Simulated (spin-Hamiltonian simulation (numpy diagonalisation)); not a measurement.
# Magnetic moment of Fe³⁺ against temperature and field

Computed from a spin Hamiltonian for Fe³⁺ in a powder, as isolated centres without exchange between them. Spin S = 5/2; g = 2.0110, 2.0133 and 2.0109 along x, y and z; D = 3780 MHz. χ is taken as moment over field at 0.5 T.

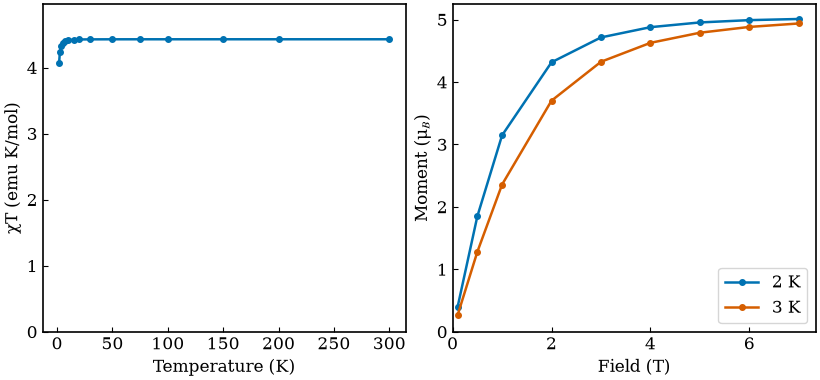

At 300 K χT is 4.428 emu K/mol, an effective moment of 5.95 μ_B. Free spins with S = 5/2 and these g values give the same: N_A μ_B² g² S(S + 1)/3k_B = 4.428. On cooling to 1.8 K it falls by 8.1 %. The field of 0.5 T used here begins to saturate the spins at such temperatures, which accounts for it. At 2 K and 7 T the moment is 5.01 μ_B, close to the saturation value g S = 5.03 μ_B.
